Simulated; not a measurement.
# Run report: CH$_{7}$BrGe, nudged elastic band

System: CH$_{7}$BrGe.
Method: RKS LDA/def2-SVP.

It belongs to a series of runs on one base structure; here: band between the two ends. Figures and captions count atoms from 1; the log counts them from 0 in places.

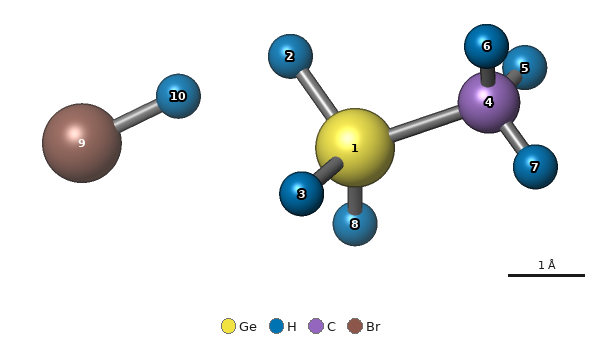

**Figure 1.** The input geometry (ball-and-stick view, seen at a tilt; atoms are numbered from 1 in the order of the input). Sticks mark near contacts.

Input file
```yaml
crystal:
  periodic: [false, false, false]
  atoms:
    - { symbol: Ge, position_ang: [0.008827, 0.162907, -0.159937] }
    - { symbol: H, position_ang: [-0.141029, -0.10465, 1.372532] }
    - { symbol: H, position_ang: [1.51378, 0.365225, -0.433566] }
    - { symbol: C, position_ang: [-1.028487, 1.723813, -0.639352] }
    - { symbol: H, position_ang: [-2.100415, 1.563063, -0.404423] }
    - { symbol: H, position_ang: [-0.668339, 2.612877, -0.083197] }
    - { symbol: H, position_ang: [-0.928894, 1.92035, -1.727008] }
    - { symbol: H, position_ang: [-0.48817, -1.104976, -0.886048] }
    - { symbol: Br, position_ang: [1.55443, -2.614818, 1.937319] }
    - { symbol: H, position_ang: [0.730796, -1.425593, 1.75368] }
basis:
  gaussian: { orbitals: def2-SVP }
hamiltonian:
  xc: lda
neb:
  order_check: false
  images: 7
  f_tol: 0.05
  max_iterations: 60
  final_atoms:
    - { symbol: Ge, position_ang: [0.48938389, -0.24023468, -0.99893582] }
    - { symbol: H, position_ang: [-0.88787091, 0.42857303, 2.9753993] }
    - { symbol: H, position_ang: [1.81387923, 0.317389, -1.56432219] }
    - { symbol: C, position_ang: [-0.67486286, 1.14368177, -0.3352951] }
    - { symbol: H, position_ang: [-1.58292554, 0.69186713, 0.11229394] }
    - { symbol: H, position_ang: [-0.15229294, 1.73787559, 0.44116126] }
    - { symbol: H, position_ang: [-0.9714797, 1.81204144, -1.17093025] }
    - { symbol: H, position_ang: [-0.20447861, -1.15738627, -2.02961285] }
    - { symbol: Br, position_ang: [1.07070884, -1.59671449, 0.77874481] }
    - { symbol: H, position_ang: [-0.4475624, -0.03889452, 2.52149689] }
  initial_path:
    images:
      - { positions_ang: [[0.008827, 0.162907, -0.159937], [-0.141029, -0.10465, 1.372532], [1.51378, 0.365225, -0.433566], [-1.028487, 1.723813, -0.639352], [-2.100415, 1.563063, -0.404423], [-0.668339, 2.612877, -0.083197], [-0.928894, 1.92035, -1.727008], [-0.48817, -1.104976, -0.886048], [1.55443, -2.614818, 1.937319], [0.730796, -1.425593, 1.75368]] }
      - { positions_ang: [[0.00812409, 0.12320386, -0.1209892], [-0.11099527, -0.08740447, 1.50321087], [1.50398198, 0.28345154, -0.44992259], [-1.00477235, 1.69334127, -0.6387433], [-2.06991536, 1.50649625, -0.52875412], [-0.73601807, 2.55218814, -0.0213382], [-0.80080661, 1.94165558, -1.67833911], [-0.540133, -1.14399953, -0.8037715], [1.5251939, -2.49373431, 1.65876939], [0.67783968, -1.27700033, 1.80987776]] }
      - { positions_ang: [[0.00742118, 0.08350073, -0.08204141], [-0.08096154, -0.07015894, 1.63388973], [1.49418397, 0.20167808, -0.46627917], [-0.98105769, 1.66286954, -0.63813461], [-2.03941571, 1.4499295, -0.65308525], [-0.80369715, 2.49149927, 0.0405206], [-0.67271922, 1.96296117, -1.62967022], [-0.59209599, -1.18302307, -0.721495], [1.4959578, -2.37265061, 1.38021979], [0.62488335, -1.12840767, 1.86607553]] }
      - { positions_ang: [[0.00671827, 0.04379759, -0.04309361], [-0.0509278, -0.05291342, 1.7645686], [1.48438595, 0.11990463, -0.48263576], [-0.95734304, 1.63239781, -0.63752591], [-2.00891607, 1.39336275, -0.77741637], [-0.87137622, 2.43081041, 0.1023794], [-0.54463182, 1.98426675, -1.58100132], [-0.64405899, -1.2220466, -0.63921849], [1.4667217, -2.25156692, 1.10167018], [0.57192703, -0.979815, 1.92227329]] }
      - { positions_ang: [[0.00601536, 0.00409446, -0.00414582], [-0.02089407, -0.03566789, 1.89524746], [1.47458794, 0.03813117, -0.49899235], [-0.93362839, 1.60192607, -0.63691722], [-1.97841643, 1.336796, -0.90174749], [-0.9390553, 2.37012154, 0.1642382], [-0.41654443, 2.00557234, -1.53233243], [-0.69602198, -1.26107013, -0.55694199], [1.4374856, -2.13048322, 0.82312057], [0.5189707, -0.83122234, 1.97847106]] }
      - { positions_ang: [[0.12685749, -0.05698783, -0.25284332], [-0.23763828, 0.08039234, 2.16528542], [1.55941076, 0.10794563, -0.76532481], [-0.86893701, 1.487365, -0.56151169], [-1.87954371, 1.17556378, -0.64823713], [-0.74236471, 2.21206005, 0.23346897], [-0.55527825, 1.95718961, -1.44198189], [-0.57313614, -1.23514917, -0.92510971], [1.34579141, -1.99704104, 0.81202663], [0.27733743, -0.63314038, 2.11422752]] }
      - { positions_ang: [[0.24769963, -0.11807011, -0.50154082], [-0.45438249, 0.19645257, 2.43532338], [1.64423358, 0.17776008, -1.03165727], [-0.80424562, 1.37280392, -0.48610616], [-1.78067099, 1.01433156, -0.39472677], [-0.54567412, 2.05399856, 0.30269973], [-0.69401207, 1.90880689, -1.35163134], [-0.4502503, -1.2092282, -1.29327742], [1.25409722, -1.86359886, 0.80093269], [0.03570415, -0.43505843, 2.24998397]] }
      - { positions_ang: [[0.36854176, -0.17915239, -0.75023832], [-0.6711267, 0.3125128, 2.70536134], [1.72905641, 0.24757454, -1.29798973], [-0.73955424, 1.25824285, -0.41070063], [-1.68179826, 0.85309935, -0.14121641], [-0.34898353, 1.89593707, 0.37193049], [-0.83274588, 1.86042416, -1.26128079], [-0.32736445, -1.18330724, -1.66144513], [1.16240303, -1.73015667, 0.78983875], [-0.20592912, -0.23697647, 2.38574043]] }
      - { positions_ang: [[0.48938389, -0.24023468, -0.99893582], [-0.88787091, 0.42857303, 2.9753993], [1.81387923, 0.317389, -1.56432219], [-0.67486286, 1.14368177, -0.3352951], [-1.58292554, 0.69186713, 0.11229394], [-0.15229294, 1.73787559, 0.44116126], [-0.9714797, 1.81204144, -1.17093025], [-0.20447861, -1.15738627, -2.02961285], [1.07070884, -1.59671449, 0.77874481], [-0.4475624, -0.03889452, 2.52149689]] }
```

Run as:
```bash
dft run input.yaml --threads 4 --pin off --max-ram 5120MiB --backend cpu --events-out ev --progress --plain --runs-dir out
```

What the program printed
```
Engine: dft, aarch64-unknown-linux-gnu
Functional definition: SPW92
  exchange = slater_x
  correlation = pw_c
1260 factors; their error is unknown
mean field evaluation 1: about -127496.9915 eV, gradient 5.8e1 eV
mean field evaluation 2: about -127484.9390 eV, gradient 8.2e1 eV
mean field evaluation 4: about -127504.3643 eV, gradient 3.7e0 eV
mean field evaluation 8: about -127504.3852 eV, gradient 5.1e-2 eV
mean field evaluation 16: about -127504.2905 eV, gradient 2.7e-5 eV
mean field -127504.29045197 eV, -4685.6962485977 hartree, gradient 2.7e-5 eV, S^2 0.000000; 0 other end points of the search recorded, 0 dependent functions left out
the calculation of the forces begins
reference -127504.29048846 eV, -4685.6962499387 hartree; 40, 40 occupied and 73, 73 virtual orbitals, 1260 factors
1260 factors; their error is unknown
mean field evaluation 32: about -127504.7833 eV, gradient 7.8e-4 eV
mean field -127504.78329723 eV, -4685.7143603270 hartree, gradient 5.3e-5 eV, S^2 0.000000; 0 other end points of the search recorded, 0 dependent functions left out
[... from here on the field's lines of each further geometry are left out, up to the last ...]
NEB iter   1: max|band force component| = 3.315e0 eV/Å  barrier→ = 2.1413 eV  barrier← = 2.6342 eV  Δτ_max = 0.2000 Å  (234 SCF iters)
NEB iter   2: max|band force component| = 1.227e0 eV/Å  barrier→ = 1.7039 eV  barrier← = 2.1967 eV  Δτ_max = 0.2000 Å  (212 SCF iters)
NEB iter   3: max|band force component| = 1.192e0 eV/Å  barrier→ = 1.3465 eV  barrier← = 1.8393 eV  Δτ_max = 0.2000 Å  (191 SCF iters)
NEB iter   4: max|band force component| = 1.009e0 eV/Å  barrier→ = 1.4998 eV  barrier← = 1.9926 eV  Δτ_max = 0.1809 Å  (197 SCF iters)
NEB iter   5: max|band force component| = 7.068e-1 eV/Å  barrier→ = 1.4549 eV  barrier← = 1.9477 eV  Δτ_max = 0.1999 Å  (187 SCF iters)
NEB iter   6: max|band force component| = 4.479e-1 eV/Å  barrier→ = 1.3600 eV  barrier← = 1.8528 eV  CI = image 3  Δτ_max = 0.0955 Å  (184 SCF iters)
NEB iter   7: max|band force component| = 3.053e-1 eV/Å  barrier→ = 1.3082 eV  barrier← = 1.8011 eV  CI = image 3  Δτ_max = 0.1000 Å  (189 SCF iters)
NEB iter   8: max|band force component| = 1.697e-1 eV/Å  barrier→ = 1.2988 eV  barrier← = 1.7916 eV  CI = image 3  Δτ_max = 0.0789 Å  (187 SCF iters)
NEB iter   9: max|band force component| = 1.064e-1 eV/Å  barrier→ = 1.2893 eV  barrier← = 1.7822 eV  CI = image 3  Δτ_max = 0.1376 Å  (189 SCF iters)
NEB iter  10: max|band force component| = 1.715e-1 eV/Å  barrier→ = 1.2889 eV  barrier← = 1.7817 eV  CI = image 3  Δτ_max = 0.0695 Å  (190 SCF iters)
NEB iter  11: max|band force component| = 1.565e-1 eV/Å  barrier→ = 1.2834 eV  barrier← = 1.7763 eV  CI = image 3  Δτ_max = 0.0698 Å  (187 SCF iters)
NEB iter  12: max|band force component| = 1.660e-1 eV/Å  barrier→ = 1.2777 eV  barrier← = 1.7705 eV  CI = image 3  Δτ_max = 0.0347 Å  (185 SCF iters)
NEB iter  13: max|band force component| = 1.273e-1 eV/Å  barrier→ = 1.2747 eV  barrier← = 1.7676 eV  CI = image 3  Δτ_max = 0.0347 Å  (191 SCF iters)
NEB iter  14: max|band force component| = 9.525e-2 eV/Å  barrier→ = 1.2724 eV  barrier← = 1.7652 eV  CI = image 3  Δτ_max = 0.0696 Å  (191 SCF iters)
NEB iter  15: max|band force component| = 1.050e-1 eV/Å  barrier→ = 1.2683 eV  barrier← = 1.7611 eV  CI = image 3  Δτ_max = 0.0695 Å  (187 SCF iters)
NEB iter  16: max|band force component| = 1.084e-1 eV/Å  barrier→ = 1.2662 eV  barrier← = 1.7591 eV  CI = image 3  Δτ_max = 0.0696 Å  (185 SCF iters)
NEB iter  17: max|band force component| = 1.113e-1 eV/Å  barrier→ = 1.2650 eV  barrier← = 1.7579 eV  CI = image 3  Δτ_max = 0.0346 Å  (188 SCF iters)
NEB iter  18: max|band force component| = 9.313e-2 eV/Å  barrier→ = 1.2643 eV  barrier← = 1.7572 eV  CI = image 3  Δτ_max = 0.0347 Å  (193 SCF iters)
NEB iter  19: max|band force component| = 8.120e-2 eV/Å  barrier→ = 1.2642 eV  barrier← = 1.7570 eV  CI = image 3  Δτ_max = 0.0346 Å  (185 SCF iters)
NEB iter  20: max|band force component| = 7.182e-2 eV/Å  barrier→ = 1.2640 eV  barrier← = 1.7569 eV  CI = image 3  Δτ_max = 0.0693 Å  (179 SCF iters)
NEB iter  21: max|band force component| = 5.212e-2 eV/Å  barrier→ = 1.2640 eV  barrier← = 1.7568 eV  CI = image 3  Δτ_max = 0.0693 Å  (182 SCF iters)
the calculation of the forces begins
reference -127504.78497526 eV, -4685.7144219934 hartree; 40, 40 occupied and 73, 73 virtual orbitals, 1260 factors
1260 factors; their error is unknown
mean field evaluation 1312: about -127503.1238 eV, gradient 3.6e-1 eV
mean field -127503.02650347 eV, -4685.6497993470 hartree, gradient 9.8e-6 eV, S^2 0.000000; 1 other end points of the search recorded, 0 dependent functions left out
the calculation of the forces begins
reference -127503.02653750 eV, -4685.6498005979 hartree; 40, 40 occupied and 73, 73 virtual orbitals, 1260 factors
NEB iter  22: max|band force component| = 4.957e-2 eV/Å  barrier→ = 1.2639 eV  barrier← = 1.7568 eV  CI = image 3  Δτ_max = 0.0000 Å  (371 SCF iters)
```

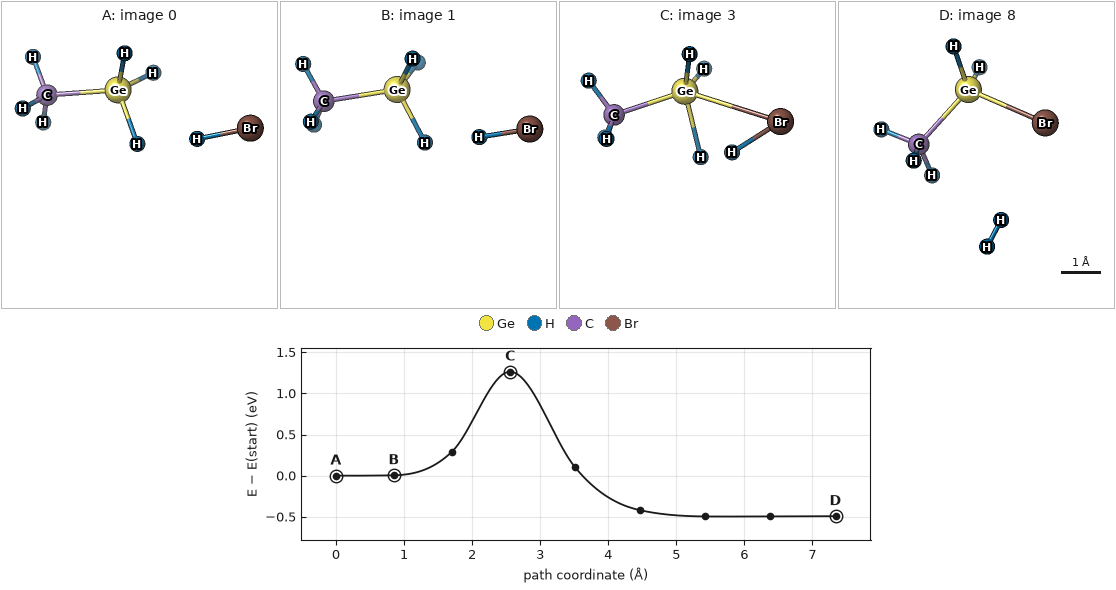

**Figure 2.** Images of the last band (counted from 0; ball-and-stick, seen at a tilt) above the energy along the path; the line is a cubic interpolation that uses the forces. The highest image is number 3, 1.264 eV above the start and 1.757 eV above the end (the climbing image); the end lies 0.493 eV below the start. The path is 7.34 Å long. The band converged in 22 iterations.

```
Total energy: -127503.02653750 eV, -4685.6498005979 hartree
Atom 0 at     0.130613    -0.153623    -0.279363 Å, force    -0.001569     0.009240     0.001168 eV/Å
Atom 1 at    -0.696504    -0.294723     1.343763 Å, force    -0.001807    -0.000574    -0.000541 eV/Å
Atom 2 at     1.538251     0.059128    -0.885213 Å, force    -0.000299    -0.001143    -0.000716 eV/Å
Atom 3 at    -0.788860     1.551461    -0.413039 Å, force     0.001333    -0.009841    -0.002461 eV/Å
Atom 4 at    -1.858495     1.464857    -0.135550 Å, force     0.000105     0.001308     0.000873 eV/Å
Atom 5 at    -0.298657     2.295932     0.247804 Å, force     0.000853     0.001949     0.001424 eV/Å
Atom 6 at    -0.697209     1.908323    -1.462305 Å, force     0.001120     0.001458     0.000942 eV/Å
Atom 7 at    -0.629906    -1.352707    -0.870727 Å, force    -0.001154    -0.003114    -0.001282 eV/Å
Atom 8 at     1.686461    -1.587974     1.558759 Å, force     0.000327     0.001027     0.000036 eV/Å
Atom 9 at     0.066804    -0.792475     1.625872 Å, force     0.001090    -0.000311     0.000556 eV/Å
Dipole moment:    -0.510125     0.509457    -0.405670 e Å
this run last wrote the band of iteration 22 to [file]
```

The last band as extended XYZ (Å, eV, eV/Å)
```
10
Properties=species:S:1:pos:R:3:forces:R:3 image=0 energy=-127504.29045
Ge    0.0088    0.1629   -0.1599    0.0035  -0.0133   0.0009
H    -0.1410   -0.1047    1.3725   -0.0003   0.0039  -0.0113
H     1.5138    0.3652   -0.4336   -0.0098  -0.0032   0.0018
C    -1.0285    1.7238   -0.6394   -0.0111   0.0042  -0.0091
H    -2.1004    1.5631   -0.4044    0.0139   0.0027  -0.0024
H    -0.6683    2.6129   -0.0832   -0.0030  -0.0036  -0.0034
H    -0.9289    1.9204   -1.7270   -0.0017  -0.0010   0.0164
H    -0.4882   -1.1050   -0.8860    0.0063   0.0128   0.0076
Br    1.5544   -2.6148    1.9373   -0.0186   0.0252   0.0012
H     0.7308   -1.4256    1.7537    0.0207  -0.0276  -0.0017
10
Properties=species:S:1:pos:R:3:forces:R:3 image=1 energy=-127504.28603
Ge   -0.1177    0.0394   -0.2586   -0.0033   0.0029   0.0099
H    -0.3639   -0.3560    1.2329    0.0063   0.0019  -0.0065
H     1.4094    0.1120   -0.4618   -0.0015   0.0020   0.0024
C    -0.9750    1.7384   -0.5996   -0.0020  -0.0021  -0.0041
H    -2.0647    1.6663   -0.4102   -0.0071   0.0033  -0.0038
H    -0.5471    2.5194    0.0607   -0.0011   0.0048  -0.0016
H    -0.8150    2.0386   -1.6551   -0.0023   0.0035  -0.0074
H    -0.7038   -1.0984   -1.1200   -0.0024   0.0050  -0.0014
Br    1.8387   -2.2455    2.1734    0.0028  -0.0136   0.0102
H     0.7916   -1.3160    1.7682    0.0107  -0.0078   0.0024
10
Properties=species:S:1:pos:R:3:forces:R:3 image=2 energy=-127503.99851
Ge   -0.0620   -0.0679   -0.3005   -0.2204   0.0847  -0.0351
H    -0.5308   -0.3196    1.1908    0.1932   0.0023  -0.1197
H     1.4547    0.0286   -0.5761   -0.1124  -0.0763   0.2694
C    -0.8843    1.6488   -0.5259   -0.0949   0.1051  -0.1098
H    -1.9549    1.5656   -0.2567   -0.0776   0.1304  -0.0957
H    -0.3860    2.3291    0.1973   -0.0505   0.0349  -0.0850
H    -0.7607    2.0443   -1.5498   -0.0817   0.1215  -0.0944
H    -0.6525   -1.2787   -1.0468   -0.0812   0.0683  -0.1407
Br    1.7552   -1.7965    1.8940    0.0876  -0.2257   0.3211
H     0.4739   -1.0556    1.7037    0.4379  -0.2452   0.0900
10
Properties=species:S:1:pos:R:3:forces:R:3 image=3 energy=-127503.02650
Ge    0.1306   -0.1536   -0.2794   -0.0016   0.0092   0.0012
H    -0.6965   -0.2947    1.3438   -0.0018  -0.0006  -0.0005
H     1.5383    0.0591   -0.8852   -0.0003  -0.0011  -0.0007
C    -0.7889    1.5515   -0.4130    0.0013  -0.0098  -0.0025
H    -1.8585    1.4649   -0.1356    0.0001   0.0013   0.0009
H    -0.2987    2.2959    0.2478    0.0009   0.0019   0.0014
H    -0.6972    1.9083   -1.4623    0.0011   0.0015   0.0009
H    -0.6299   -1.3527   -0.8707   -0.0012  -0.0031  -0.0013
Br    1.6865   -1.5880    1.5588    0.0003   0.0010   0.0000
H     0.0668   -0.7925    1.6259    0.0011  -0.0003   0.0006
10
Properties=species:S:1:pos:R:3:forces:R:3 image=4 energy=-127504.18439
Ge    0.3319   -0.2326   -0.3947    0.2550  -0.0600  -0.1033
H    -0.9652   -0.2469    1.6355   -0.3429  -0.0081   0.2841
H     1.5072   -0.0166   -1.3524    0.0435   0.0032  -0.4315
C    -0.6512    1.4677   -0.3236    0.1570  -0.1083   0.1060
H    -1.7051    1.3756    0.0158    0.1447  -0.1658   0.0929
H    -0.1507    2.2635    0.2629    0.0797  -0.0489   0.0636
H    -0.6672    1.8018   -1.3887    0.0744  -0.0985   0.0863
H    -0.6515   -1.3525   -0.8052    0.0954   0.0117  -0.0067
Br    1.7216   -1.3027    1.2363   -0.0027   0.3505  -0.3144
H    -0.3172   -0.6590    1.8442   -0.5041   0.1242   0.2231
10
Properties=species:S:1:pos:R:3:forces:R:3 image=5 energy=-127504.70901
Ge    0.4170   -0.2487   -0.6334   -0.0170   0.0208  -0.0573
H    -1.2983   -0.2065    1.9837   -0.0965  -0.0420   0.0675
H     1.4506   -0.0481   -1.7594   -0.0113  -0.0170  -0.0872
C    -0.5278    1.4082   -0.2922    0.0679  -0.0416  -0.0042
H    -1.5026    1.2308    0.2035    0.0499  -0.0398   0.0307
H     0.0744    2.1064    0.3231    0.0325  -0.0205   0.0003
H    -0.7087    1.8727   -1.2857    0.0055   0.0203   0.0253
H    -0.5650   -1.3970   -0.9518    0.0197  -0.0075  -0.0178
Br    1.7267   -1.0274    1.1113    0.0242   0.0948   0.0022
H    -0.6137   -0.5921    2.0309   -0.0749   0.0325   0.0404
10
Properties=species:S:1:pos:R:3:forces:R:3 image=6 energy=-127504.78639
Ge    0.4671   -0.2428   -0.8564   -0.0231   0.0178  -0.0181
H    -1.4785   -0.1804    2.5310   -0.0109  -0.0090   0.0103
H     1.5605    0.0369   -1.9103    0.0021  -0.0007  -0.0050
C    -0.4710    1.3543   -0.3210    0.0344  -0.0279  -0.0210
H    -1.2754    1.0945    0.3958    0.0056   0.0032   0.0038
H     0.2404    2.0481    0.1712   -0.0135   0.0179  -0.0140
H    -0.9102    1.8472   -1.2141    0.0004  -0.0009   0.0225
H    -0.4791   -1.3671   -1.3312    0.0004   0.0029  -0.0020
Br    1.5752   -1.0700    0.9940    0.0108  -0.0050   0.0171
H    -0.7766   -0.4224    2.2712   -0.0062   0.0017   0.0063
10
Properties=species:S:1:pos:R:3:forces:R:3 image=7 energy=-127504.78494
Ge    0.4857   -0.2442   -0.9731   -0.0045   0.0048  -0.0047
H    -1.2320    0.1243    2.8917   -0.0039  -0.0007   0.0005
H     1.7170    0.1881   -1.7991   -0.0019  -0.0007  -0.0010
C    -0.5485    1.2517   -0.3378   -0.0085   0.0072  -0.0166
H    -1.3617    0.8913    0.3241    0.0035   0.0010   0.0030
H     0.1000    1.9439    0.2360    0.0027  -0.0031   0.0042
H    -0.9902    1.7956   -1.1997    0.0065  -0.0068   0.0083
H    -0.3666   -1.2683   -1.7540    0.0008   0.0001   0.0023
Br    1.3129   -1.3637    0.8709    0.0042  -0.0009   0.0048
H    -0.6642   -0.2204    2.4710    0.0011  -0.0009  -0.0009
10
Properties=species:S:1:pos:R:3:forces:R:3 image=8 energy=-127504.78330
Ge    0.4894   -0.2402   -0.9989   -0.0011   0.0022  -0.0016
H    -0.8879    0.4286    2.9754    0.0056  -0.0067  -0.0028
H     1.8139    0.3174   -1.5643   -0.0008   0.0001  -0.0009
C    -0.6749    1.1437   -0.3353    0.0024  -0.0027  -0.0028
H    -1.5829    0.6919    0.1123   -0.0003   0.0003  -0.0002
H    -0.1523    1.7379    0.4412   -0.0001   0.0003  -0.0001
H    -0.9715    1.8120   -1.1709   -0.0012   0.0014   0.0008
H    -0.2045   -1.1574   -2.0296    0.0004   0.0009  -0.0005
Br    1.0707   -1.5967    0.7787    0.0002  -0.0020   0.0052
H    -0.4476   -0.0389    2.5215   -0.0051   0.0061   0.0029
```

Key numbers

| quantity | value |
| --- | --- |
| outcome | converged |
| highest image above the start | 1.264 eV |
| highest image above the end | 1.757 eV |
| hardware | 4 threads of Arm Neoverse V1, 24 GiB of memory available, shared host |
| wall time | 2 min (CPU time 7.2 min) |
| peak memory | 0.18 GiB |

Notes

Whether the highest image is a saddle point, and of what order, was not checked.
